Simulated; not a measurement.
## Electronic structure of PtSe$_{2}$ in real space

```cif
data_structure
_symmetry_space_group_name_H-M 'P 1'
_symmetry_Int_Tables_number 1
_cell_length_a 3.7270
_cell_length_b 3.7270
_cell_length_c 59.3800
_cell_angle_alpha 90.000
_cell_angle_beta 90.000
_cell_angle_gamma 120.000
_cell_volume 714.31
loop_
_atom_site_label
_atom_site_type_symbol
_atom_site_fract_x
_atom_site_fract_y
_atom_site_fract_z
_atom_site_occupancy
Se1 Se 0.66667 0.33333 0.15436 1
Pt1 Pt 0.00000 0.00000 0.17671 1
Se2 Se 0.33333 0.66667 0.19847 1
Se3 Se 0.66667 0.33333 0.23791 1
Pt2 Pt 0.00000 0.00000 0.25988 1
Se4 Se 0.33333 0.66667 0.28185 1
Se5 Se 0.66667 0.33333 0.32088 1
Pt3 Pt 0.00000 0.00000 0.34284 1
Se6 Se 0.33333 0.66667 0.36482 1
Se7 Se 0.66667 0.33333 0.40426 1
Pt4 Pt 0.00000 0.00000 0.42602 1
Se8 Se 0.33333 0.66667 0.44837 1
```

Computed with DFT PBE+D3(BJ), scalar-relativistic, plane waves, PAW.

Core electrons are frozen (PAW), and the valence fields are smoothed inside the atomic spheres.

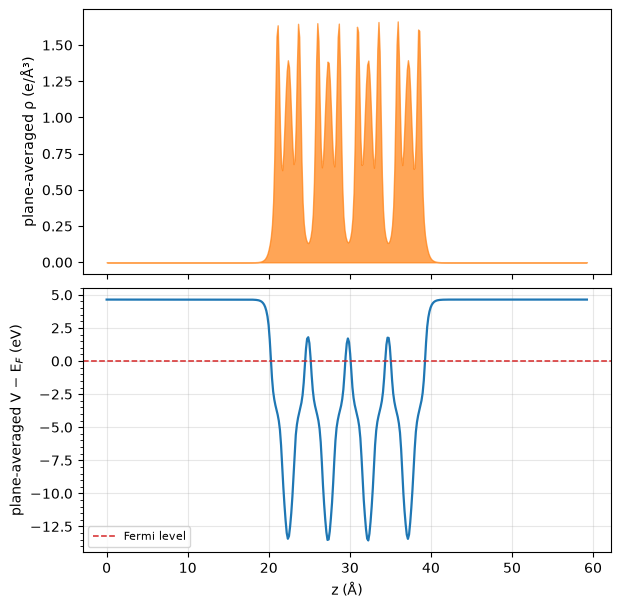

Figure 1. Plane average of the electrostatic potential (local pseudopotential plus Hartree) felt by an electron and of the valence charge density (pseudo) across the slab.

What is the work function?

Answer. The potential is flat in the vacuum, 4.64 eV above the Fermi level; this is the work function, the same on both faces.

How thick is the slab, and how wide the vacuum?

Answer. The outermost nuclei are 17.5 Å apart, in 12 atomic planes; the vacuum between periodic images is 41.9 Å wide.

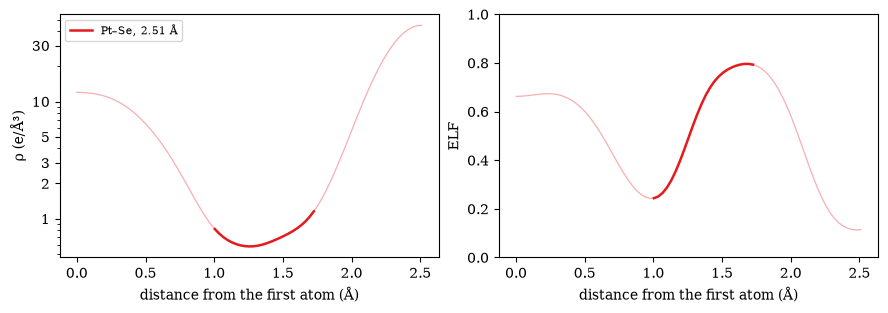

Figure 2. Valence electron density and electron localisation function along straight lines between neighbouring atoms. Thin, pale parts lie inside the atomic spheres.

What can be read from the curves?

Answer. Pt–Se (2.51 Å): the density is about 0.58 e/Å³ at the midpoint; the ELF is about 0.50 at the midpoint.

Does the calculation give a band gap?

Answer. It is gapless in this calculation (a metal or semimetal).

The PBE+D3(BJ) relaxation behind this (12 atoms in its input) took 53 s of wall time on 8 threads of Intel Xeon Platinum 8259CL (Skylake/Cascade Lake), with a peak memory of 3.7 GiB. Launch command: `dft run input.yaml --threads 8 --pin off --max-ram 24576MiB --backend cpu --events-out ev --progress --plain --runs-dir out`. The host was shared, and the program was a development build.
